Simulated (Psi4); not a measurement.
**OMP2/6-31G(d) (density fitting for correlation, spherical functions) run of C2H6AlN (SMILES CC#[N+][AlH3-])**

What is the energy change on altering one bond length of C2H6AlN at OMP2/6-31G* (density fitting for correlation, spherical functions)? 

Program for the calculation: Psi4 1.11.

3 further runs of the same task are left out: 1 that didn't finish, 2 set aside as unsound or not needed.

**1. The structure to begin with**

C2H6AlN has 10 atoms, charge 0, and is taken as a singlet. SMILES: `CC#[N+][AlH3-]`. Geometry: relaxed at PBE0-D4/def2-TZVP.

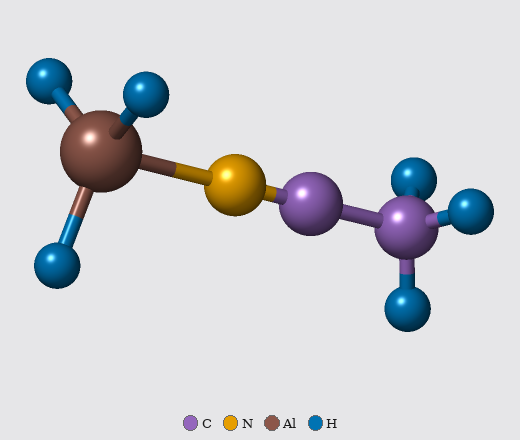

The structure, seen from a chosen angle (carbon purple, nitrogen amber, aluminium brown, hydrogen blue).

**2. The energy at OMP2/6-31G(d) (density fitting for correlation, spherical functions)**

Contents of calc.py:

```python
import psi4

psi4.set_memory('1600 MB')
psi4.set_num_threads(1)
psi4.set_output_file('psi4.out', False)

m = psi4.geometry("""
C     -0.999500     1.544300    -1.216600
C     -0.344500     0.533500    -0.424400
N      0.175300    -0.267700     0.204000
Al     1.099600    -1.682300     1.317900
H     -1.498900     2.258500    -0.560000
H     -1.738400     1.077100    -1.869700
H     -0.261100     2.069000    -1.825000
H      0.538100    -2.991100     0.588600
H      0.491000    -1.317100     2.752000
H      2.621300    -1.275300     1.036200
symmetry c1
""")

psi4.set_options({
    'basis': '6-31G*',
    'puream': True,
    'e_convergence': 1e-09,
    'd_convergence': 1e-08,
    'scf_type': 'pk',
    'num_frozen_docc': 8,
})

e = psi4.energy('omp2')
print(f'omp2 energy: {e:.10f} Eh')
for k, v in sorted(psi4.core.scalar_variables().items()):
    print(f'{k:45s} {v:18.10f}')
```

The run is started by

```sh
$ python calc.py
```

psi4.out (excerpt; [...] marks lines left out):

```text
[...]
  Running in c1 symmetry.
[...]
  Nuclear repulsion =  131.584283528494694
[...]
  Multiplicity = 1
[...]
  Nalpha       = 19
  Nbeta        = 19
[...]
    Number of basis functions: 72
[...]
   @RHF iter   1:  -375.46634972512459   -1.19379e+00   5.55975e-03 DIIS/ADIIS
[...]
   @RHF iter  11:  -375.56977623703204   -2.27374e-13   1.90137e-09 DIIS
[...]
    Orbital Energies [Eh]
    ---------------------
    Doubly Occupied:
       1A    -58.403327     2A    -15.650941     3A    -11.367030
       4A    -11.323154     5A     -4.829058     6A     -3.144540
       7A     -3.141682     8A     -3.141681     9A     -1.305968
      10A     -1.095675    11A     -0.768794    12A     -0.698680
      13A     -0.677114    14A     -0.677088    15A     -0.541356
      16A     -0.541352    17A     -0.481421    18A     -0.372253
      19A     -0.372228
[...]
  @RHF Final Energy:  -375.56977623703204
   => Energetics <=
    Nuclear Repulsion Energy =            131.5842835284946943
    One-Electron Energy =                -777.2414310922567893
    Two-Electron Energy =                 270.0873713267300786
    Total Energy =                       -375.5697762370320447
[...]
 Multipole Moments:
 ------------------------------------------------------------------------------------
     Multipole            Electronic (a.u.)      Nuclear  (a.u.)        Total (a.u.)
 ------------------------------------------------------------------------------------
 L = 1.  Multiply by 2.5417464519 to convert [e a0] to [Debye]
 Dipole X            :          0.3633540           -1.9450842           -1.5817302
 Dipole Y            :         -0.5749591            3.0049627            2.4300036
 Dipole Z            :          0.4446468           -2.3539534           -1.9093066
 Magnitude           :                                                    3.4716336
[...]
	Warning: cc_lambda option is changed to TRUE
	For this residual convergence, default PCG convergence is:     1.00e-07
[...]
	DF-MP2 Total Energy (a.u.)         :  -376.03219676262199
[...]
	DF-MP2 Total Energy (a.u.)         :  -376.03926043104480
[...]
	DF-OMP2 Total Energy (a.u.)        :  -376.03926043103240
[...]
```

The script printed:

```text
omp2 energy: -376.0392604310 Eh
CURRENT CORRELATION ENERGY                         -0.4694841940
CURRENT ENERGY                                   -376.0392604310
CURRENT REFERENCE ENERGY                         -375.5697762370
DD SOLVATION ENERGY                                 0.0000000000
HF KINETIC ENERGY                                 375.5211683264
HF POTENTIAL ENERGY                              -751.0909445634
HF TOTAL ENERGY                                  -375.5697762370
HF VIRIAL RATIO                                     2.0001294412
MP2 CORRELATION ENERGY                             -0.4624205256
MP2 DOUBLES ENERGY                                 -0.4624205256
MP2 SINGLES ENERGY                                  0.0000000000
MP2 TOTAL ENERGY                                 -376.0321967626
NUCLEAR REPULSION ENERGY                          131.5842835285
OMP2 CORRELATION ENERGY                            -0.4694841940
OMP2 REFERENCE CORRECTION ENERGY                    0.0076642159
OMP2 TOTAL ENERGY                                -376.0392604310
ONE-ELECTRON ENERGY                              -777.2414310923
PCM POLARIZATION ENERGY                             0.0000000000
PE ENERGY                                           0.0000000000
SCF ITERATION ENERGY                             -375.5697762370
SCF ITERATIONS                                     11.0000000000
SCF TOTAL ENERGY                                 -375.5697762370
SCS(N)-MP2 CORRELATION ENERGY                     375.5697762370
SCS(N)-MP2 TOTAL ENERGY                             0.0000000000
SCS(N)-OMP2 CORRELATION ENERGY                    375.5697762370
SCS(N)-OMP2 TOTAL ENERGY                            0.0000000000
SCS-MP2 CORRELATION ENERGY                        375.5697762370
SCS-MP2 TOTAL ENERGY                                0.0000000000
SCS-OMP2 CORRELATION ENERGY                       375.5697762370
SCS-OMP2 TOTAL ENERGY                               0.0000000000
SOS-MP2 CORRELATION ENERGY                        375.5697762370
SOS-MP2 TOTAL ENERGY                                0.0000000000
SOS-OMP2 CORRELATION ENERGY                       375.5697762370
SOS-OMP2 TOTAL ENERGY                               0.0000000000
TWO-ELECTRON ENERGY                               270.0873713267
```

Wall time 23 s (1 thread of Intel Xeon Platinum 8259CL at 2.50GHz (Skylake/Cascade Lake), shared host); peak memory 0.29 GiB.

**3. The distorted shape at the same level**

Contents of input.json:

```json
{
 "schema_name": "qcschema_input",
 "schema_version": 1,
 "molecule": {
  "schema_name": "qcschema_molecule",
  "schema_version": 2,
  "symbols": ["C", "C", "N", "Al", "H", "H", "H", "H", "H", "H"],
  "geometry": [-2.09812701, 2.76954481, -2.12655038, -0.8603564, 0.85940965, -0.62950935, 0.12192324, -0.65463892, 0.55799455, 1.8685971, -3.3278455, 2.66296048, -3.04185624, 4.11918721, -0.88575621, -3.49444564, 1.88666477, -3.36073051, -0.49340749, 3.90984335, -3.44875018, 0.80751588, -5.80111905, 1.28478322, 0.71850978, -2.63771752, 5.37301672, 4.74419334, -2.55872697, 2.13062463],
  "molecular_charge": 0,
  "molecular_multiplicity": 1,
  "fix_symmetry": "c1"
 },
 "driver": "energy",
 "model": {
  "method": "omp2",
  "basis": "6-31G*"
 },
 "keywords": {
  "puream": true,
  "e_convergence": 1e-09,
  "d_convergence": 1e-08,
  "scf_type": "pk",
  "num_frozen_docc": 8
 }
}
```

The run is started by

```sh
$ psi4 --qcschema input.json -n 1 --memory 1600MB
```

stdout (excerpt; [...] marks lines left out):

```text
[...]
  Running in c1 symmetry.
[...]
  Nuclear repulsion =  131.009592835058868
[...]
  Multiplicity = 1
[...]
  Nalpha       = 19
  Nbeta        = 19
[...]
    Number of basis functions: 72
[...]
   @RHF iter   1:  -375.44961836133177   -1.27169e+00   5.53461e-03 DIIS/ADIIS
[...]
   @RHF iter  12:  -375.55479803012935   -8.01492e-12   3.50470e-09 DIIS
[...]
    Orbital Energies [Eh]
    ---------------------
    Doubly Occupied:
       1A    -58.403361     2A    -15.651175     3A    -11.367734
       4A    -11.339121     5A     -4.829091     6A     -3.144574
       7A     -3.141715     8A     -3.141714     9A     -1.306031
      10A     -1.085155    11A     -0.764815    12A     -0.698077
      13A     -0.678249    14A     -0.646294    15A     -0.541699
      16A     -0.533496    17A     -0.481456    18A     -0.372276
      19A     -0.372195
[...]
  @RHF Final Energy:  -375.55479803012935
   => Energetics <=
    Nuclear Repulsion Energy =            131.0095928350588679
    One-Electron Energy =                -776.1323253725506675
    Two-Electron Energy =                 269.5679345073625086
    Total Energy =                       -375.5547980301293478
[...]
 Multipole Moments:
 ------------------------------------------------------------------------------------
     Multipole            Electronic (a.u.)      Nuclear  (a.u.)        Total (a.u.)
 ------------------------------------------------------------------------------------
 L = 1.  Multiply by 2.5417464519 to convert [e a0] to [Debye]
 Dipole X            :          0.2678987           -1.8486092           -1.5807105
 Dipole Y            :         -0.6451123            3.0735170            2.4284047
 Dipole Z            :          0.5254826           -2.4334439           -1.9079613
 Magnitude           :                                                    3.4693099
[...]
	Warning: cc_lambda option is changed to TRUE
	For this residual convergence, default PCG convergence is:     1.00e-07
[...]
	DF-MP2 Total Energy (a.u.)         :  -376.01947335000006
[...]
	DF-MP2 Total Energy (a.u.)         :  -376.02661168048331
[...]
	DF-OMP2 Total Energy (a.u.)        :  -376.02661168048377
[...]
```

The result, in JSON:

```text
{
 "driver": "energy",
 "model": {
  "method": "omp2",
  "basis": "6-31G*"
 },
 "success": true,
 "return_result": -376.02661168048377,
 "properties": {
  "calcinfo_nbasis": 72,
  "calcinfo_nmo": 72,
  "calcinfo_nalpha": 19,
  "calcinfo_nbeta": 19,
  "calcinfo_natom": 10,
  "nuclear_repulsion_energy": 131.00959283505884,
  "return_energy": -376.02661168048377,
  "scf_one_electron_energy": -776.1323253725507,
  "scf_two_electron_energy": 269.5679345073625,
  "scf_dipole_moment": [-1.5807104599188215, 2.428404655558002, -1.9079612954854595],
  "scf_total_energy": -375.55479803012935,
  "scf_iterations": 12,
  "mp2_singles_energy": 0.0,
  "mp2_doubles_energy": -0.4646753198707261,
  "mp2_correlation_energy": -0.4646753198707074,
  "mp2_total_energy": -376.01947335000006
 }
}
```

Run time: 23 s. Hardware: 1 thread of Intel Xeon Platinum 8259CL at 2.50GHz (Skylake/Cascade Lake), shared host; peak memory 0.29 GiB.

**4. Outcome**

Level: OMP2/6-31G* (density fitting for correlation, spherical functions), 8 core orbitals frozen.

| quantity | value |
| --- | --- |
| first shape: total energy | -376.03926 Eh |
| first shape: HOMO energy (Hartree–Fock orbitals) | -10.13 eV |
| first shape: LUMO energy (Hartree–Fock orbitals) | 3.59 eV |
| first shape: HOMO–LUMO gap (Hartree–Fock orbitals) | 13.72 eV |
| first shape: correlation energy (8 core orbitals frozen) | -469.5 mEh |
| distorted shape: total energy | -376.02661 Eh |
| distorted shape: HOMO energy (Hartree–Fock orbitals) | -10.13 eV |
| distorted shape: LUMO energy (Hartree–Fock orbitals) | 3.14 eV |
| distorted shape: HOMO–LUMO gap (Hartree–Fock orbitals) | 13.27 eV |
| distorted shape: correlation energy (8 core orbitals frozen) | -471.8 mEh |
| energy change with the C1–H7 bond stretched from 1.091 to 1.255 Å | 0.344 eV |

In words: With the C1–H7 bond stretched from 1.091 to 1.255 Å the energy rises by 0.34 eV (7.9 kcal/mol). The first shape isn't relaxed at this level, so the change isn't measured from a minimum.
